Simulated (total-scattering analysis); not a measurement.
# Thermal motion in CsCl-type AlCo

432 atoms of CsCl-type AlCo were heated step by step at zero pressure. The method: classical molecular dynamics, EAM Co-Al potential (Vailhe and Farkas, J. Mater. Res. 12, 2559 (1997)). On the left stands the X-ray G(r) at four temperatures, each an average over 5.2 ps, on the right the mean square displacement along one direction.

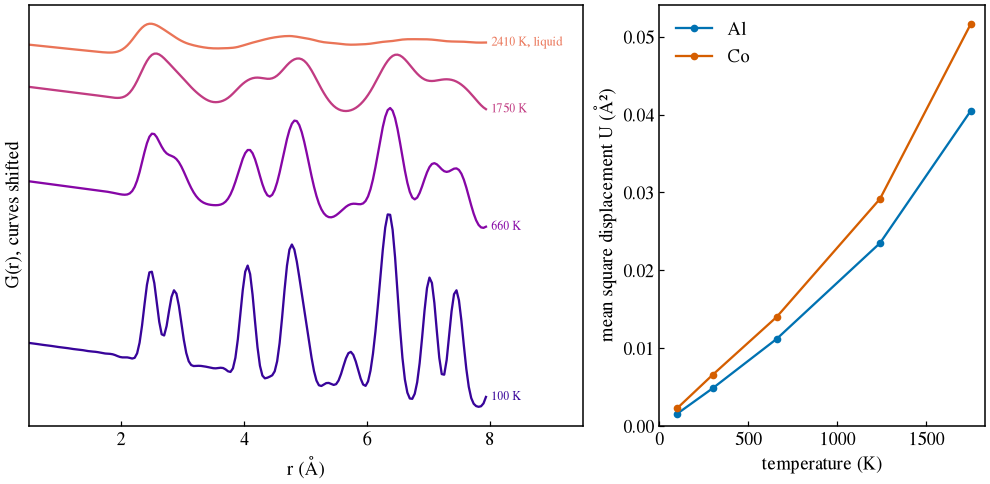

The peaks of G(r) are the distances between atoms; small ripples between them can come from the limited range of Q. Heating makes them wider and lower, since every atom swings further: U of Al grows from 0.0048 Å² at 300 K to 0.040 Å² at 1750 K. Over that range T rises 5.8-fold and U between 7.9-fold (Co) and 8.4-fold (Al), more than in proportion, since the vibrations aren't quite harmonic. The motion is classical, so U goes to zero with the temperature; real atoms keep their zero-point motion. The crystal still holds at 1750 K, and the run at 2410 K is liquid. The melting point can't be read off from that: a small perfect crystal without a surface overheats, so it may even lie below 1750 K.

Unless a measurement is named, the values are calculated.

Run time: 42 s on 1 thread of Arm Neoverse V1, shared host (LAMMPS, dynamics of 58023 steps in all, AlCo, 432 atoms).
